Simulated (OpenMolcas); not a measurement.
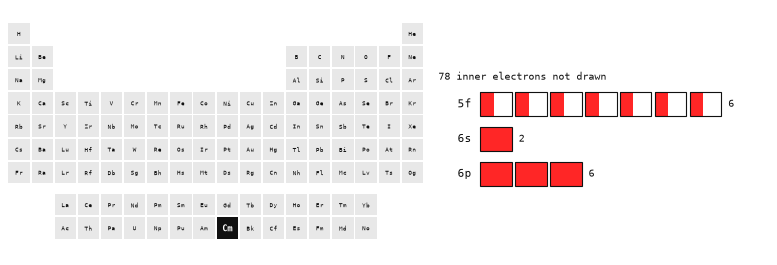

Left, the place of curium in the periodic table; right, the outer shells of the leading configuration of the lowest level: a box for each of the 2l + 1 orbitals, shaded by the share of the shell that is filled, with the electron count at the right.

Multiconfigurational calculation: Cm⁴⁺ complex (part 1 of 2)

System: Cm⁴⁺ with 8 ligands (F; cube, 2.34 Å), neutralised by 8 outer point charges of +0.5 e, whose field is part of the energies.
Method: state-averaged CASSCF, active space 6 electrons in the shell 5f, basis ANO-RCC-VTZP on the metal and ANO-RCC-VDZP on the ligands, DKH2 scalar Hamiltonian, spin-orbit coupling by RASSI with atomic mean-field integrals (OpenMolcas).

## Log (extracts)
```
--- SEWARD ---
Basis set label: CM.ANO-RCC...9S8P6D4F2G1H.

      Electronic valence basis set:
      ------------------
      Associated Effective Charge  96.000000 au
      Associated Actual Charge     96.000000 au
      Nuclear Model: Point charge

      Shell  nPrim  nBasis  Cartesian Spherical Contaminant
         s      26       9        X
         p      23       8        X
         d      17       6                 X
         f      13       4                 X
         g       5       2                 X
         h       3       1                 X
                  Relativistic Douglas-Kroll-Hess integrals:
                    - DKH order of Hamiltonian: 2
                    - DKH order of Properties : 0
                  Atomic mean-field integrals
--- RASSCF ---
Wave function specifications:
      -----------------------------

      Number of closed shell electrons         166
      Number of electrons in active shells       6
      Max number of holes in RAS1 space          0
      Max nr of electrons in RAS3 space          0
      Number of inactive orbitals               83
      Number of active orbitals                  7
      Number of secondary orbitals             142
      Spin quantum number                      3.0
      State symmetry                             1
Orbital specifications:
      -----------------------

      Symmetry species                           1   2
                                                ag  au
      Frozen orbitals                            0   0
      Inactive orbitals                         41  42
      Active orbitals                            0   7
      RAS1 orbitals                              0   0
      RAS2 orbitals                              0   7
      RAS3 orbitals                              0   0
      Secondary orbitals                        72  70
      Deleted orbitals                           0   0
      Number of basis functions                113 119
      Number of CSFs                             7
      Number of root(s) required                 7
      Iter CI   SX   CI       RASSCF       Energy    max ROT     max BLB   max BLB  Level Ln srch  Step   QN
          iter iter root      energy       change     param      element    value   shift minimum  type update
 Nr of preliminary CI iterations:   1
      Total energies have been shifted. Add               -31000.00 au
        1   1   11    0  -987.63175914    0.00E+00  -5.40E-02   21  65 1  3.50E-01*  1.27   0.00    SX    NO
        2   1   12    0  -988.73823407   -1.11E+00*  2.33E-02   21  65 1  1.07E-01*  0.86   0.00    SX    NO
        3   1   12    0  -988.92191364   -1.84E-01*  1.13E-02   23  78 1  4.90E-02*  0.74   0.00    SX    NO
        4   1   12    0  -988.95138595   -2.95E-02*  5.72E-03   36  51 1 -1.82E-02*  0.69   0.00    SX    NO
        5   1   12    0  -988.95866608   -7.28E-03*  4.92E-03   36  51 1 -8.92E-03*  0.68   1.93    LS   YES
        6   1   11    0  -988.96086216   -2.20E-03* -1.30E-03   17  67 1 -1.18E-02*  0.67   1.08    QN   YES
        7   1   11    0  -988.96134222   -4.80E-04* -9.52E-04   22  70 2 -3.73E-03*  0.66   1.04    QN   YES
        8   1   10    0  -988.96147010   -1.28E-04*  3.19E-04   20  76 1 -9.78E-04*  0.67   1.32    QN   YES
        9   1    9    0  -988.96149290   -2.28E-05*  1.19E-04   20  68 2  4.98E-04*  0.67   1.26    QN   YES
       10   1    8    0  -988.96149684   -3.94E-06*  7.22E-05   22  70 2  2.92E-04*  0.67   1.38    QN   YES
       11   1    7    0  -988.96149760   -7.62E-07* -2.07E-05   20  70 1 -5.53E-05   0.67   1.19    QN   YES
       12   1    6    0  -988.96149767   -6.91E-08*  8.43E-06   22  83 2  2.07E-05   0.67   1.25    QN   YES
       13   1    5    0  -988.96149768   -8.28E-09   2.84E-06   22  70 2 -9.95E-06   0.67   1.22    QN   YES
      Convergence after 13 iterations
       14   1    5    0  -988.96149768   -1.12E-09   2.84E-06   20  68 2 -2.69E-06   0.67   1.22    QN   YES
      Natural orbitals and occupation numbers for root  1
      sym 2:   1.000000   0.000000   1.000000   1.000000   1.000000   1.000000   1.000000
      Natural orbitals and occupation numbers for root  2
      sym 2:   0.000000   1.000000   1.000000   1.000000   1.000000   1.000000   1.000000
      Natural orbitals and occupation numbers for root  3
      sym 2:   0.000000   1.000000   1.000000   1.000000   1.000000   1.000000   1.000000
::    RASSCF root number  1 Total energy: -31988.97318532
::    RASSCF root number  2 Total energy: -31988.96060532
::    RASSCF root number  3 Total energy: -31988.96060532
::    RASSCF root number  4 Total energy: -31988.96060532
::    RASSCF root number  5 Total energy: -31988.95849416
::    RASSCF root number  6 Total energy: -31988.95849416
::    RASSCF root number  7 Total energy: -31988.95849416
--- RASSCF ---
Wave function specifications:
      -----------------------------

      Number of closed shell electrons         166
      Number of electrons in active shells       6
      Max number of holes in RAS1 space          0
      Max nr of electrons in RAS3 space          0
      Number of inactive orbitals               83
      Number of active orbitals                  7
      Number of secondary orbitals             142
      Spin quantum number                      2.0
      State symmetry                             1
Orbital specifications:
      -----------------------

      Symmetry species                           1   2
                                                ag  au
      Frozen orbitals                            0   0
      Inactive orbitals                         41  42
      Active orbitals                            0   7
      RAS1 orbitals                              0   0
      RAS2 orbitals                              0   7
      RAS3 orbitals                              0   0
      Secondary orbitals                        72  70
      Deleted orbitals                           0   0
      Number of basis functions                113 119
      Number of CSFs                           140
      Number of root(s) required               140
      Iter CI   SX   CI       RASSCF       Energy    max ROT     max BLB   max BLB  Level Ln srch  Step   QN
          iter iter root      energy       change     param      element    value   shift minimum  type update
 Nr of preliminary CI iterations:   1
        1   1    0    0-31988.78710784    0.00E+00   0.00E+00   46  55 2 -9.61E-03*  0.00   0.00    SX    NO
      Natural orbitals and occupation numbers for root  1
      sym 2:   0.754118   0.539691   1.018818   1.040173   0.708069   0.911404   1.027727
      Natural orbitals and occupation numbers for root  2
      sym 2:   0.820838   0.539691   1.037523   1.012014   0.676616   0.872155   1.041164
      Natural orbitals and occupation numbers for root  3
      sym 2:   0.788721   0.494900   1.031111   0.976759   0.793884   0.916770   0.997856
::    RASSCF root number  1 Total energy: -31988.87530047
::    RASSCF root number  2 Total energy: -31988.87530047
::    RASSCF root number  3 Total energy: -31988.87308705
::    RASSCF root number  4 Total energy: -31988.87308705
::    RASSCF root number  5 Total energy: -31988.87308705
::    RASSCF root number  6 Total energy: -31988.86888849
::    RASSCF root number  7 Total energy: -31988.86888849
::    RASSCF root number  8 Total energy: -31988.86866470
::    RASSCF root number  9 Total energy: -31988.86866470
::    RASSCF root number 10 Total energy: -31988.86866470
::    RASSCF root number 11 Total energy: -31988.86771318
::    RASSCF root number 12 Total energy: -31988.86014011
::    RASSCF root number 13 Total energy: -31988.86014011
::    RASSCF root number 14 Total energy: -31988.86014011
::    RASSCF root number 15 Total energy: -31988.85993942
::    RASSCF root number 16 Total energy: -31988.85993942
::    RASSCF root number 17 Total energy: -31988.85993942
::    RASSCF root number 18 Total energy: -31988.85797191
::    RASSCF root number 19 Total energy: -31988.85797191
::    RASSCF root number 20 Total energy: -31988.85797191
::    RASSCF root number 21 Total energy: -31988.85734999
::    RASSCF root number 22 Total energy: -31988.85734999
::    RASSCF root number 23 Total energy: -31988.85453138
::    RASSCF root number 24 Total energy: -31988.85453138
::    RASSCF root number 25 Total energy: -31988.85453138
::    RASSCF root number 26 Total energy: -31988.85427377
::    RASSCF root number 27 Total energy: -31988.85427377
::    RASSCF root number 28 Total energy: -31988.85388590
::    RASSCF root number 29 Total energy: -31988.85388590
::    RASSCF root number 30 Total energy: -31988.85388590
--- RASSCF ---
Wave function specifications:
      -----------------------------

      Number of closed shell electrons         166
      Number of electrons in active shells       6
      Max number of holes in RAS1 space          0
      Max nr of electrons in RAS3 space          0
      Number of inactive orbitals               83
      Number of active orbitals                  7
      Number of secondary orbitals             142
      Spin quantum number                      1.0
      State symmetry                             1
Orbital specifications:
      -----------------------

      Symmetry species                           1   2
                                                ag  au
      Frozen orbitals                            0   0
      Inactive orbitals                         41  42
      Active orbitals                            0   7
      RAS1 orbitals                              0   0
      RAS2 orbitals                              0   7
      RAS3 orbitals                              0   0
      Secondary orbitals                        72  70
      Deleted orbitals                           0   0
      Number of basis functions                113 119
      Number of CSFs                           588
      Number of root(s) required               162
      Iter CI   SX   CI       RASSCF       Energy    max ROT     max BLB   max BLB  Level Ln srch  Step   QN
          iter iter root      energy       change     param      element    value   shift minimum  type update
 Nr of preliminary CI iterations:   1
        1   1    0    0-31988.77886642    0.00E+00   0.00E+00   22  44 1  1.28E-02*  0.00   0.00    SX    NO
      Natural orbitals and occupation numbers for root  1
      sym 2:   0.728774   0.182188   1.210497   1.210497   0.728774   0.728774   1.210497
      Natural orbitals and occupation numbers for root  2
      sym 2:   0.661409   0.211273   1.308105   1.165819   0.709026   0.736044   1.208324
      Natural orbitals and occupation numbers for root  3
      sym 2:   0.661518   0.211389   1.307832   1.205445   0.733972   0.710861   1.168983
::    RASSCF root number  1 Total energy: -31988.80302025
::    RASSCF root number  2 Total energy: -31988.80293054
::    RASSCF root number  3 Total energy: -31988.80293054
::    RASSCF root number  4 Total energy: -31988.80293054
::    RASSCF root number  5 Total energy: -31988.80233666
::    RASSCF root number  6 Total energy: -31988.80233666
::    RASSCF root number  7 Total energy: -31988.80233666
::    RASSCF root number  8 Total energy: -31988.80128137
::    RASSCF root number  9 Total energy: -31988.80128137
::    RASSCF root number 10 Total energy: -31988.80109990
::    RASSCF root number 11 Total energy: -31988.80109990
::    RASSCF root number 12 Total energy: -31988.80109990
::    RASSCF root number 13 Total energy: -31988.80004076
::    RASSCF root number 14 Total energy: -31988.80004076
::    RASSCF root number 15 Total energy: -31988.80004076
::    RASSCF root number 16 Total energy: -31988.79621488
::    RASSCF root number 17 Total energy: -31988.79621488
::    RASSCF root number 18 Total energy: -31988.79621488
::    RASSCF root number 19 Total energy: -31988.79619772
::    RASSCF root number 20 Total energy: -31988.79619772
::    RASSCF root number 21 Total energy: -31988.79619772
::    RASSCF root number 22 Total energy: -31988.79590985
::    RASSCF root number 23 Total energy: -31988.79590985
::    RASSCF root number 24 Total energy: -31988.79590985
::    RASSCF root number 25 Total energy: -31988.79546376
::    RASSCF root number 26 Total energy: -31988.79546376
::    RASSCF root number 27 Total energy: -31988.79546376
::    RASSCF root number 28 Total energy: -31988.79522070
::    RASSCF root number 29 Total energy: -31988.79522070
::    RASSCF root number 30 Total energy: -31988.79311172
--- RASSCF ---
Wave function specifications:
      -----------------------------

      Number of closed shell electrons         166
      Number of electrons in active shells       6
      Max number of holes in RAS1 space          0
      Max nr of electrons in RAS3 space          0
      Number of inactive orbitals               83
      Number of active orbitals                  7
      Number of secondary orbitals             142
      Spin quantum number                      0.0
      State symmetry                             1
Orbital specifications:
      -----------------------

      Symmetry species                           1   2
                                                ag  au
      Frozen orbitals                            0   0
      Inactive orbitals                         41  42
      Active orbitals                            0   7
      RAS1 orbitals                              0   0
      RAS2 orbitals                              0   7
      RAS3 orbitals                              0   0
      Secondary orbitals                        72  70
      Deleted orbitals                           0   0
      Number of basis functions                113 119
      Number of CSFs                           490
      Number of root(s) required               162
      Iter CI   SX   CI       RASSCF       Energy    max ROT     max BLB   max BLB  Level Ln srch  Step   QN
          iter iter root      energy       change     param      element    value   shift minimum  type update
 Nr of preliminary CI iterations:   1
        1   1    0    0-31988.73693405    0.00E+00   0.00E+00   46  55 2 -1.34E-02*  0.00   0.00    SX    NO
      Natural orbitals and occupation numbers for root  1
      sym 2:   0.463424   0.079366   1.510120   1.510120   0.463424   0.463424   1.510120
      Natural orbitals and occupation numbers for root  2
      sym 2:   0.468580   0.116516   1.484445   1.131937   0.678922   0.825602   1.293998
      Natural orbitals and occupation numbers for root  3
      sym 2:   0.068226   0.441869   1.023259   1.394256   0.949374   0.582057   1.540958
::    RASSCF root number  1 Total energy: -31988.77219005
::    RASSCF root number  2 Total energy: -31988.77079855
::    RASSCF root number  3 Total energy: -31988.77079855
::    RASSCF root number  4 Total energy: -31988.77079855
::    RASSCF root number  5 Total energy: -31988.77004495
::    RASSCF root number  6 Total energy: -31988.77004495
::    RASSCF root number  7 Total energy: -31988.77004495
::    RASSCF root number  8 Total energy: -31988.77002037
::    RASSCF root number  9 Total energy: -31988.76823458
::    RASSCF root number 10 Total energy: -31988.76565082
::    RASSCF root number 11 Total energy: -31988.76565082
::    RASSCF root number 12 Total energy: -31988.76533697
::    RASSCF root number 13 Total energy: -31988.76533697
::    RASSCF root number 14 Total energy: -31988.76533697
::    RASSCF root number 15 Total energy: -31988.76433925
::    RASSCF root number 16 Total energy: -31988.76406560
::    RASSCF root number 17 Total energy: -31988.76406560
::    RASSCF root number 18 Total energy: -31988.76406560
::    RASSCF root number 19 Total energy: -31988.76290335
::    RASSCF root number 20 Total energy: -31988.76290335
::    RASSCF root number 21 Total energy: -31988.76290335
::    RASSCF root number 22 Total energy: -31988.76238568
::    RASSCF root number 23 Total energy: -31988.76238568
::    RASSCF root number 24 Total energy: -31988.76238568
::    RASSCF root number 25 Total energy: -31988.76197144
::    RASSCF root number 26 Total energy: -31988.76197144
::    RASSCF root number 27 Total energy: -31988.76164109
::    RASSCF root number 28 Total energy: -31988.76130707
::    RASSCF root number 29 Total energy: -31988.76130707
::    RASSCF root number 30 Total energy: -31988.76130707
```

(Continued in part 2.) Outcome of the run: converged.

The OpenMolcas run behind this (9 atoms in its input) took 4.5 min (wall time) on one thread of Arm Neoverse V1. Launch command: `OMP_NUM_THREADS=1 MOLCAS_MEM=2457 MOLCAS_PROJECT=a pymolcas a.inp > a.log`. The host was shared with other jobs.
